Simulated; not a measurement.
## Electronic structure of CClOSi (charge +1) in real space

Input

```
crystal:
  periodic: [false, false, false]
  atoms:
    - {symbol: C, position_ang: [1.000045, 0.752528, 0.187940]}
    - {symbol: Cl, position_ang: [-1.881245, -0.528313, 0.480697]}
    - {symbol: O, position_ang: [1.550865, 1.723824, 0.209287]}
    - {symbol: Si, position_ang: [-0.088625, -1.365337, 0.125947]}
basis:
  gaussian: {orbitals: def2-TZVPD}
output: {forces: true, orbitals: {seedname: orbitals}}
total_charge: 1
hamiltonian: {xc: pbe0}
```

Launched as:

```sh
dft run input.yaml --threads 1 --pin off --max-ram 2610MiB --events-out events.jsonl --progress --plain --runs-dir runs
```

Geometry: PBE0-D3(BJ)/def2-SVP.

All numbers below come from isolated molecule in a Gaussian basis; Kohn-Sham density functional theory, functional PBE0.

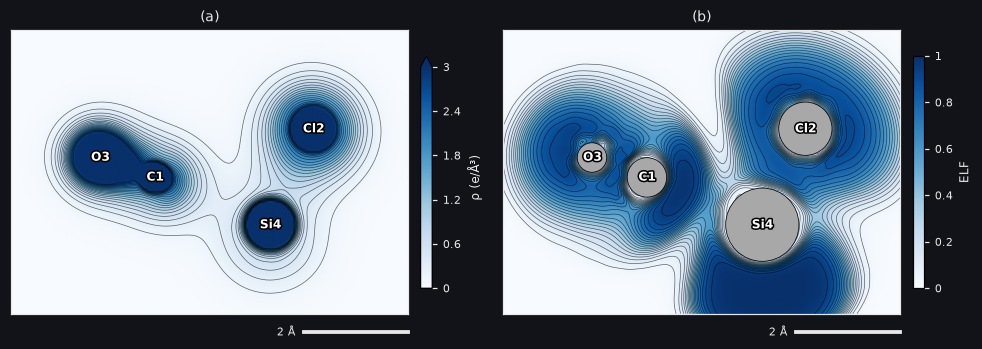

Figure 1. (a) electron density; (b) ELF on the molecular plane. Grey discs cover the atomic cores in the ELF map.

**What does the map show?**

- The plane passes through C, Cl, O and Si nuclei.
- C–O (1.12 Å): ρ is about 4.3 e/Å³ halfway; the ELF peaks at about 0.85 between the atoms: a multiple bond.
- Si–Cl (2.01 Å): ρ at the midpoint is about 0.98 e/Å³; the ELF peaks at about 0.85 between the atoms, as expected for a polar covalent bond.
- The ELF also peaks beside Si4, O3 and Cl2, away from the bonds: lone-pair regions.

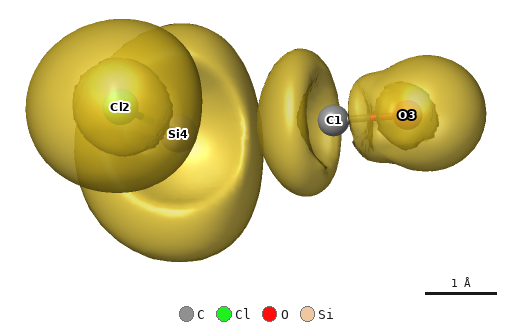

Figure 2. Isosurface of the electron localisation function at 0.75 (yellow), seen from one side. Only the valence region is drawn (cores and ρ < 0.01 e/Å³ removed).

**Identify the bonds, lone pairs and shells in this picture.**

At this value the surface marks out one region on Cl in which the atom's valence shell and bonds are merged, one region on O in which the atom's valence shell and bonds are merged, one lobe on Si, pointing away from the bonds (lone pairs) and one region wrapped around C (its valence shell).

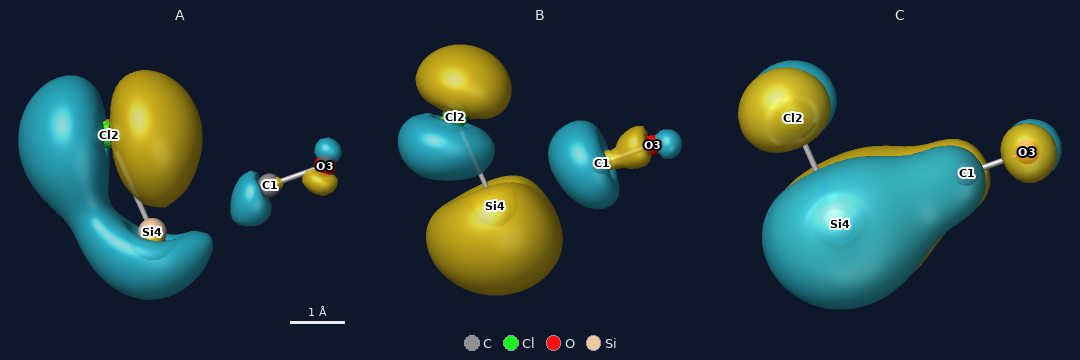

Figure 3. Three frontier orbitals at ±0.1 Å⁻³ᐟ² (yellow and cyan are the two phases), in no order.

**Which picture is the HOMO−1, the HOMO and the LUMO?**

A is the HOMO−1 (−15.89 eV). It lies mainly on Cl2 (about 75 %) and Si4 (about 20 %); it is symmetric in the molecular plane (an in-plane orbital: σ, lone-pair or in-plane π type). B is the HOMO (−14.64 eV). By Hirshfeld shares it lies mainly on Si4 (about 55 %), Cl2 (about 30 %) and C1 (about 10 %); it is symmetric in the molecular plane (an in-plane orbital: σ, lone-pair or in-plane π type). C is the LUMO (−9.24 eV). It lies mainly on Si4 (about 70 %), Cl2 (about 15 %) and C1 (about 10 %); it changes sign across the molecular plane (π type).

**What is the HOMO–LUMO gap?**

5.40 eV between the orbital energies.

The run behind this (4 atoms in its input) took 4.8 s of wall time on one thread of Arm Neoverse V2. The host was shared, so the time is rough. The program was a development build.
